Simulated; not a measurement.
## WH2Cl4: nudged elastic band

System: WH2Cl4.
Method: RKS PBE-D4/def2-SVP.

It belongs to a series of runs on one base structure; here: band between the two ends.

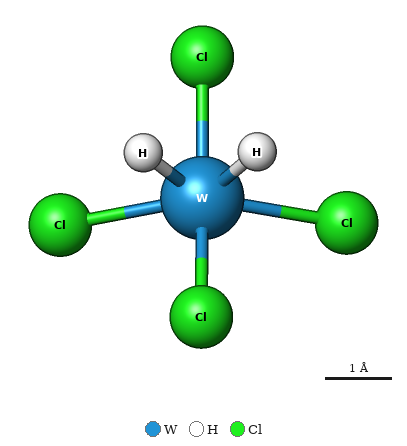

*The structure as given in the input (ball-and-stick view, seen at a tilt). Sticks mark near contacts.*

Bond lengths as drawn: Cl–W 2.28 to 2.33 Å and H–W 1.68 Å.

### Input file
```yaml
crystal:
  periodic: [false, false, false]
  atoms:
    - { symbol: W, position_ang: [-0.163448, 0.0, -0.163448] }
    - { symbol: H, position_ang: [0.243894, -0.000819, 1.470185] }
    - { symbol: H, position_ang: [1.470185, 0.000819, 0.243894] }
    - { symbol: Cl, position_ang: [0.081179, 2.256093, 0.080258] }
    - { symbol: Cl, position_ang: [-2.281673, 0.001029, 0.799304] }
    - { symbol: Cl, position_ang: [0.080258, -2.256093, 0.081179] }
    - { symbol: Cl, position_ang: [0.799304, -0.001029, -2.281673] }
basis:
  gaussian: { orbitals: def2-SVP }
hamiltonian:
  xc: pbe
  dispersion: d4
neb:
  order_check: false
  images: 9
  f_tol: 0.05
  max_iterations: 60
  final_atoms:
    - { symbol: W, position_ang: [-0.75842514, 0.0, -0.75842514] }
    - { symbol: H, position_ang: [1.73305814, -0.00365204, 2.27639357] }
    - { symbol: H, position_ang: [2.27639357, 0.00365204, 1.73305814] }
    - { symbol: Cl, position_ang: [-0.23490991, 2.13849757, -0.23702737] }
    - { symbol: Cl, position_ang: [-2.7905239, 0.0014104, 0.24113362] }
    - { symbol: Cl, position_ang: [-0.23702737, -2.13849757, -0.23490991] }
    - { symbol: Cl, position_ang: [0.24113362, -0.0014104, -2.7905239] }
  initial_path:
    images:
      - { positions_ang: [[-0.163448, 0.0, -0.163448], [0.243894, -0.000819, 1.470185], [1.470185, 0.000819, 0.243894], [0.081179, 2.256093, 0.080258], [-2.281673, 0.001029, 0.799304], [0.080258, -2.256093, 0.081179], [0.799304, -0.001029, -2.281673]] }
      - { positions_ang: [[-0.13075843, 0.0, -0.13075843], [0.38567517, -0.0006246, 1.50952797], [1.50952797, 0.0006246, 0.38567517], [0.06504558, 2.28287438, 0.06410396], [-2.30333842, 0.00092561, 0.63944316], [0.06410396, -2.28287438, 0.06504558], [0.63944316, -0.00092561, -2.30333842]] }
      - { positions_ang: [[-0.09806886, 0.0, -0.09806886], [0.52745635, -0.0004302, 1.54887094], [1.54887094, 0.0004302, 0.52745635], [0.04891216, 2.30965576, 0.04794992], [-2.32500384, 0.00082222, 0.47958232], [0.04794992, -2.30965576, 0.04891216], [0.47958232, -0.00082222, -2.32500384]] }
      - { positions_ang: [[-0.06537929, 0.0, -0.06537929], [0.66923752, -0.0002358, 1.5882139], [1.5882139, 0.0002358, 0.66923752], [0.03277874, 2.33643713, 0.03179589], [-2.34666925, 0.00071883, 0.31972148], [0.03179589, -2.33643713, 0.03277874], [0.31972148, -0.00071883, -2.34666925]] }
      - { positions_ang: [[-0.03268971, 0.0, -0.03268971], [0.8110187, -4.141e-05, 1.62755687], [1.62755687, 4.141e-05, 0.8110187], [0.01664532, 2.36321851, 0.01564185], [-2.36833467, 0.00061544, 0.15986064], [0.01564185, -2.36321851, 0.01664532], [0.15986064, -0.00061544, -2.36833467]] }
      - { positions_ang: [[-1.4e-07, 0.0, -1.4e-07], [0.95279987, 0.00015299, 1.66689984], [1.66689984, -0.00015299, 0.95279987], [0.0005119, 2.38999989, -0.00051219], [-2.39000009, 0.00051204, -2.0e-07], [-0.00051219, -2.38999989, 0.0005119], [-2.0e-07, -0.00051204, -2.39000009]] }
      - { positions_ang: [[-0.15168514, 0.0, -0.15168514], [1.10885153, -0.00060801, 1.78879859], [1.78879859, 0.00060801, 1.10885153], [-0.04657246, 2.33969943, -0.04781522], [-2.47010485, 0.00069172, 0.04822657], [-0.04781522, -2.33969943, -0.04657246], [0.04822657, -0.00069172, -2.47010485]] }
      - { positions_ang: [[-0.30337014, 0.0, -0.30337014], [1.26490318, -0.00136902, 1.91069733], [1.91069733, 0.00136902, 1.26490318], [-0.09365682, 2.28939896, -0.09511826], [-2.55020961, 0.00087139, 0.09645333], [-0.09511826, -2.28939896, -0.09365682], [0.09645333, -0.00087139, -2.55020961]] }
      - { positions_ang: [[-0.45505514, 0.0, -0.45505514], [1.42095483, -0.00213003, 2.03259608], [2.03259608, 0.00213003, 1.42095483], [-0.14074119, 2.2390985, -0.1424213], [-2.63031438, 0.00105106, 0.14468009], [-0.1424213, -2.2390985, -0.14074119], [0.14468009, -0.00105106, -2.63031438]] }
      - { positions_ang: [[-0.60674014, 0.0, -0.60674014], [1.57700649, -0.00289103, 2.15449483], [2.15449483, 0.00289103, 1.57700649], [-0.18782555, 2.18879804, -0.18972433], [-2.71041914, 0.00123073, 0.19290685], [-0.18972433, -2.18879804, -0.18782555], [0.19290685, -0.00123073, -2.71041914]] }
      - { positions_ang: [[-0.75842514, 0.0, -0.75842514], [1.73305814, -0.00365204, 2.27639357], [2.27639357, 0.00365204, 1.73305814], [-0.23490991, 2.13849757, -0.23702737], [-2.7905239, 0.0014104, 0.24113362], [-0.23702737, -2.13849757, -0.23490991], [0.24113362, -0.0014104, -2.7905239]] }
```

Launched with:
```bash
dft run input.yaml --threads 4 --pin off --max-ram 5120MiB --backend cpu --events-out ev --progress --plain --runs-dir out
```

### The program's output
```
Engine: dft, aarch64-unknown-linux-gnu
Functional definition: PBE
  parameter kappa = 0.804
  parameter beta = 0.06672455060314922
  exchange = pbe_x(kappa = kappa, mu = beta*pi^2/3)
  correlation = pbe_c(beta = beta)
1203 factors; their error is unknown
mean field evaluation 1: about -51916.2006 eV, gradient 2.6e1 eV
mean field evaluation 2: about -51902.1779 eV, gradient 8.3e1 eV
mean field evaluation 4: about -51917.8874 eV, gradient 6.2e0 eV
mean field evaluation 8: about -51917.9758 eV, gradient 1.9e-1 eV
mean field evaluation 16: about -51917.8996 eV, gradient 7.4e-4 eV
mean field -51917.89960307 eV, -1907.9476191966 hartree, gradient 4.3e-5 eV, S^2 0.000000; 0 other end points of the search recorded, 0 dependent functions left out
the calculation of the forces begins
reference -51917.89966960 eV, -1907.9476216413 hartree; 42, 42 occupied and 72, 72 virtual orbitals, 1203 factors
1203 factors; their error is unknown
mean field evaluation 32: about -51917.1378 eV, gradient 2.1e-1 eV
mean field -51917.13791880 eV, -1907.9196278158 hartree, gradient 8.2e-6 eV, S^2 0.000000; 3 other end points of the search recorded, 0 dependent functions left out
[... from here on the field's lines of each further geometry are left out, up to the last ...]
WARN: the results are in doubt because the forces break the atoms' symmetry
NEB iter   1: max|band force component| = 2.585e0 eV/Å  barrier→ = 2.6456 eV  barrier← = 1.8398 eV  Δτ_max = 0.2000 Å  (3488 SCF iters)
NEB iter   2: max|band force component| = 2.581e0 eV/Å  barrier→ = 2.0183 eV  barrier← = 1.2125 eV  Δτ_max = 0.1007 Å  (518 SCF iters)
NEB iter   3: max|band force component| = 1.281e0 eV/Å  barrier→ = 1.7776 eV  barrier← = 0.9718 eV  Δτ_max = 0.2000 Å  (432 SCF iters)
NEB iter   4: max|band force component| = 5.931e-1 eV/Å  barrier→ = 1.2335 eV  barrier← = 0.4277 eV  Δτ_max = 0.1989 Å  (396 SCF iters)
NEB iter   5: max|band force component| = 1.400e0 eV/Å  barrier→ = 1.0977 eV  barrier← = 0.2919 eV  Δτ_max = 0.0982 Å  (392 SCF iters)
NEB iter   6: max|band force component| = 6.378e-1 eV/Å  barrier→ = 0.9903 eV  barrier← = 0.1845 eV  Δτ_max = 0.1967 Å  (350 SCF iters)
NEB iter   7: max|band force component| = 5.081e-1 eV/Å  barrier→ = 0.9195 eV  barrier← = 0.1137 eV  Δτ_max = 0.1951 Å  (359 SCF iters)
NEB iter   8: max|band force component| = 5.195e-1 eV/Å  barrier→ = 0.9458 eV  barrier← = 0.1400 eV  Δτ_max = 0.0975 Å  (338 SCF iters)
NEB iter   9: max|band force component| = 4.588e-1 eV/Å  barrier→ = 0.9396 eV  barrier← = 0.1338 eV  CI = image 6  Δτ_max = 0.0972 Å  (339 SCF iters)
NEB iter  10: max|band force component| = 5.018e-1 eV/Å  barrier→ = 0.9369 eV  barrier← = 0.1311 eV  CI = image 6  Δτ_max = 0.0492 Å  (342 SCF iters)
NEB iter  11: max|band force component| = 2.660e-1 eV/Å  barrier→ = 0.9360 eV  barrier← = 0.1302 eV  CI = image 6  Δτ_max = 0.0491 Å  (322 SCF iters)
NEB iter  12: max|band force component| = 2.322e-1 eV/Å  barrier→ = 0.9358 eV  barrier← = 0.1300 eV  CI = image 6  Δτ_max = 0.0489 Å  (327 SCF iters)
NEB iter  13: max|band force component| = 1.391e-1 eV/Å  barrier→ = 0.9358 eV  barrier← = 0.1300 eV  CI = image 6  Δτ_max = 0.0978 Å  (316 SCF iters)
NEB iter  14: max|band force component| = 1.954e-1 eV/Å  barrier→ = 0.9357 eV  barrier← = 0.1300 eV  CI = image 6  Δτ_max = 0.0483 Å  (328 SCF iters)
NEB iter  15: max|band force component| = 1.693e-1 eV/Å  barrier→ = 0.9357 eV  barrier← = 0.1300 eV  CI = image 6  Δτ_max = 0.0980 Å  (314 SCF iters)
NEB iter  16: max|band force component| = 9.402e-2 eV/Å  barrier→ = 0.9357 eV  barrier← = 0.1300 eV  CI = image 6  Δτ_max = 0.1186 Å  (319 SCF iters)
NEB iter  17: max|band force component| = 8.905e-2 eV/Å  barrier→ = 0.9357 eV  barrier← = 0.1300 eV  CI = image 6  Δτ_max = 0.0443 Å  (303 SCF iters)
NEB iter  18: max|band force component| = 1.025e-1 eV/Å  barrier→ = 0.9357 eV  barrier← = 0.1300 eV  CI = image 6  Δτ_max = 0.0187 Å  (286 SCF iters)
the calculation of the forces begins
reference -51917.15862754 eV, -1907.9203888482 hartree; 42, 42 occupied and 72, 72 virtual orbitals, 1203 factors
1203 factors; their error is unknown
mean field evaluation 2592: about -51916.3003 eV, gradient 1.0e1 eV
mean field -51916.97859309 eV, -1907.9137727041 hartree, gradient 1.4e-5 eV, S^2 0.000000; 5 other end points of the search recorded, 0 dependent functions left out
the calculation of the forces begins
reference -51916.97865860 eV, -1907.9137751116 hartree; 42, 42 occupied and 72, 72 virtual orbitals, 1203 factors
NEB iter  19: max|band force component| = 3.894e-2 eV/Å  barrier→ = 0.9357 eV  barrier← = 0.1300 eV  CI = image 6  Δτ_max = 0.0000 Å  (808 SCF iters)
```

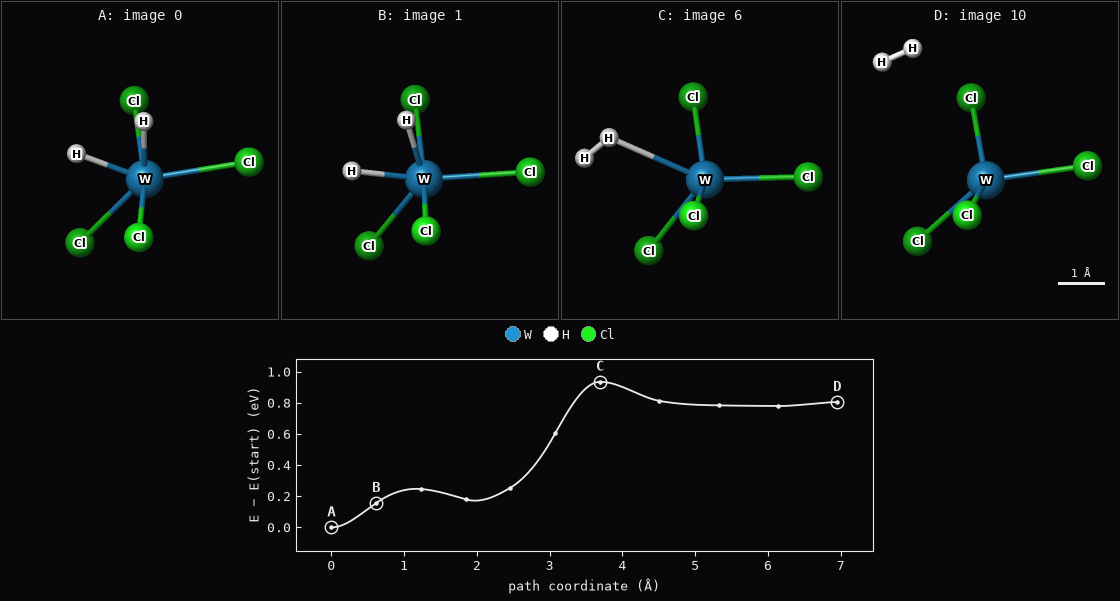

*Images of the last band (counted from 0; ball-and-stick, seen at a tilt) above the energy along the path; the line is a cubic interpolation that uses the forces.*

The highest image is number 6, 0.936 eV above the start and 0.130 eV above the end (the climbing image); the end lies 0.806 eV above the start. A further maximum stands at image 2, 0.247 eV from the start, so the path isn't one elementary step. The path is 6.95 Å long. The band converged in 19 iterations.

```
Total energy: -51917.28357186 eV, -1907.9249804672 hartree
Atom 0 at    -0.556703     0.001011    -0.171116 Å, force     0.000032     0.000042    -0.000005 eV/Å
Atom 1 at     1.463545    -0.003866     1.114827 Å, force     0.000002    -0.000002    -0.000009 eV/Å
Atom 2 at     2.038342    -0.003106     0.585139 Å, force    -0.000009    -0.000002     0.000004 eV/Å
Atom 3 at    -0.343242     2.163348     0.490172 Å, force    -0.000004     0.000001    -0.000022 eV/Å
Atom 4 at    -2.818873     0.003234    -0.239709 Å, force    -0.000015     0.000000     0.000007 eV/Å
Atom 5 at    -0.347116    -2.164843     0.479817 Å, force    -0.000000    -0.000048     0.000001 eV/Å
Atom 6 at     0.793746     0.004222    -2.029431 Å, force    -0.000005     0.000008     0.000024 eV/Å
Dipole moment:     0.133077    -0.000509     0.161525 e Å
this run last wrote the band of iteration 19 to [file]
```

### The last band as extended XYZ (Å, eV, eV/Å)
```
7
Properties=species:S:1:pos:R:3:forces:R:3 image=0 energy=-51918.21925
W    -0.1634    0.0000   -0.1634    0.0003   0.0000   0.0003
H     0.2439   -0.0008    1.4702    0.0094   0.0014  -0.0037
H     1.4702    0.0008    0.2439   -0.0037  -0.0014   0.0094
Cl    0.0812    2.2561    0.0803   -0.0058  -0.0163  -0.0049
Cl   -2.2817    0.0010    0.7993    0.0056   0.0001  -0.0008
Cl    0.0803   -2.2561    0.0812   -0.0049   0.0163  -0.0058
Cl    0.7993   -0.0010   -2.2817   -0.0008  -0.0001   0.0056
7
Properties=species:S:1:pos:R:3:forces:R:3 image=1 energy=-51918.06233
W    -0.1397   -0.0342   -0.1176   -0.0223   0.0188  -0.0337
H     0.5140   -0.1312    1.4269   -0.1574   0.0339   0.0394
H     1.5216    0.2249    0.1255    0.0072  -0.1127   0.0559
Cl   -0.0014    2.2229    0.3137    0.0369   0.0335  -0.1288
Cl   -2.3852    0.1179    0.5128    0.0255  -0.0392   0.1660
Cl    0.0099   -2.2851    0.2207    0.0573   0.0179  -0.0762
Cl    0.7105   -0.1151   -2.2523    0.0528   0.0479  -0.0227
7
Properties=species:S:1:pos:R:3:forces:R:3 image=2 energy=-51917.97235
W    -0.1079   -0.0810   -0.0521   -0.0051   0.0112   0.0117
H     0.7991   -0.1982    1.3558    0.0145  -0.0029  -0.0058
H     1.5077    0.4254    0.0290    0.0028   0.0093  -0.0081
Cl   -0.0733    2.1775    0.5595   -0.0058  -0.0129   0.0178
Cl   -2.4193    0.2011    0.1875    0.0009   0.0040  -0.0194
Cl   -0.0989   -2.3226    0.3575   -0.0043  -0.0006   0.0111
Cl    0.6224   -0.2022   -2.2076   -0.0029  -0.0082  -0.0073
7
Properties=species:S:1:pos:R:3:forces:R:3 image=3 energy=-51918.03863
W    -0.0742   -0.0847   -0.0353    0.0294   0.0453   0.0185
H     0.9740   -0.2078    1.2773    0.0830   0.0203  -0.0636
H     1.4699    0.5938   -0.1107    0.0264  -0.0494   0.0086
Cl   -0.1151    2.0775    0.8865   -0.0185  -0.0347   0.0581
Cl   -2.3823    0.2665   -0.1229   -0.0403  -0.0200  -0.1152
Cl   -0.1996   -2.2848    0.5357   -0.0177   0.0096   0.0674
Cl    0.5571   -0.3605   -2.2009   -0.0623   0.0288   0.0262
7
Properties=species:S:1:pos:R:3:forces:R:3 image=4 energy=-51917.96399
W    -0.1393   -0.0351    0.0353    0.1141  -0.0309   0.0242
H     1.1276   -0.0721    1.1826   -0.1108  -0.0318   0.0815
H     1.5818    0.2333    0.0630   -0.0860   0.1238  -0.1365
Cl   -0.1369    2.1268    0.7857    0.0305  -0.0373   0.1023
Cl   -2.4671    0.1254   -0.3215    0.0823   0.0596  -0.0800
Cl   -0.1872   -2.2174    0.6599    0.0375  -0.0029   0.0360
Cl    0.4507   -0.1610   -2.1753   -0.0676  -0.0804  -0.0275
7
Properties=species:S:1:pos:R:3:forces:R:3 image=5 energy=-51917.61520
W    -0.3023    0.0015    0.0049    0.4135  -0.0042   0.2643
H     1.2776   -0.0115    1.0888   -0.3527  -0.0006   0.0230
H     1.7225   -0.0098    0.3458   -0.5088   0.0038  -0.3091
Cl   -0.2489    2.1927    0.5985    0.1166   0.0512   0.1422
Cl   -2.6112    0.0126   -0.2722    0.3408   0.0000  -0.1784
Cl   -0.2673   -2.1981    0.5687    0.1178  -0.0517   0.1421
Cl    0.6593    0.0127   -2.1048   -0.1273   0.0013  -0.0841
7
Properties=species:S:1:pos:R:3:forces:R:3 image=6 energy=-51917.28351
W    -0.5567    0.0010   -0.1711    0.0000   0.0000   0.0000
H     1.4635   -0.0039    1.1148    0.0000   0.0000   0.0000
H     2.0383   -0.0031    0.5851    0.0000   0.0000   0.0000
Cl   -0.3432    2.1633    0.4902    0.0000   0.0000   0.0000
Cl   -2.8189    0.0032   -0.2397    0.0000   0.0000   0.0000
Cl   -0.3471   -2.1648    0.4798    0.0000   0.0000   0.0000
Cl    0.7937    0.0042   -2.0294    0.0000   0.0000   0.0000
7
Properties=species:S:1:pos:R:3:forces:R:3 image=7 energy=-51917.40595
W    -0.7757   -0.0007   -0.4052   -0.0283  -0.0001  -0.0268
H     1.7378    0.0016    1.3327    0.0379   0.0001   0.0219
H     2.4197    0.0021    0.9768    0.0495   0.0001   0.0414
Cl   -0.4594    2.1360    0.2755   -0.0123  -0.0034  -0.0244
Cl   -3.0249   -0.0020   -0.1821   -0.0264   0.0000   0.0174
Cl   -0.4567   -2.1361    0.2786   -0.0124   0.0034  -0.0244
Cl    0.7888   -0.0009   -2.0467   -0.0079   0.0000  -0.0051
7
Properties=species:S:1:pos:R:3:forces:R:3 image=8 energy=-51917.43511
W    -0.8228   -0.0026   -0.5636   -0.0010   0.0000  -0.0016
H     1.7997    0.0016    1.4505    0.0011   0.0003   0.0009
H     2.5548    0.0116    1.6003    0.0019  -0.0005   0.0065
Cl   -0.4310    2.1378    0.0588    0.0001   0.0005  -0.0024
Cl   -3.0266    0.0000   -0.0504    0.0000   0.0000   0.0025
Cl   -0.4347   -2.1419    0.0650    0.0006  -0.0001  -0.0022
Cl    0.5904   -0.0064   -2.3310   -0.0028   0.0000  -0.0036
7
Properties=species:S:1:pos:R:3:forces:R:3 image=9 energy=-51917.43916
W    -0.7625   -0.0013   -0.6762   -0.0001   0.0002  -0.0005
H     1.7142    0.0048    1.5653    0.0002  -0.0003   0.0048
H     2.3229    0.0016    2.0370   -0.0005   0.0003  -0.0017
Cl   -0.2676    2.1379   -0.1287    0.0004   0.0000  -0.0010
Cl   -2.8460    0.0006    0.2061    0.0007   0.0000   0.0008
Cl   -0.2675   -2.1381   -0.1197    0.0004  -0.0001  -0.0010
Cl    0.3361   -0.0054   -2.6541   -0.0011   0.0000  -0.0014
7
Properties=species:S:1:pos:R:3:forces:R:3 image=10 energy=-51917.41346
W    -0.7584    0.0000   -0.7584   -0.0150   0.0000  -0.0150
H     1.7331   -0.0037    2.2764    0.0101  -0.0001  -0.0077
H     2.2764    0.0037    1.7331   -0.0077   0.0001   0.0101
Cl   -0.2349    2.1385   -0.2370    0.0039   0.0025   0.0041
Cl   -2.7905    0.0014    0.2411    0.0141   0.0001  -0.0095
Cl   -0.2370   -2.1385   -0.2349    0.0041  -0.0025   0.0039
Cl    0.2411   -0.0014   -2.7905   -0.0095  -0.0001   0.0141
```

### Key numbers

```tsv
quantity	value
outcome	converged
highest image above the start	0.936 eV
highest image above the end	0.130 eV
hardware	4 threads of Arm Neoverse V2, 24 GiB of memory available, shared host
wall time	5.1 min (CPU time 19 min)
peak memory	0.27 GiB
```

### Remarks

Whether the highest image is a saddle point, and of what order, was not checked.
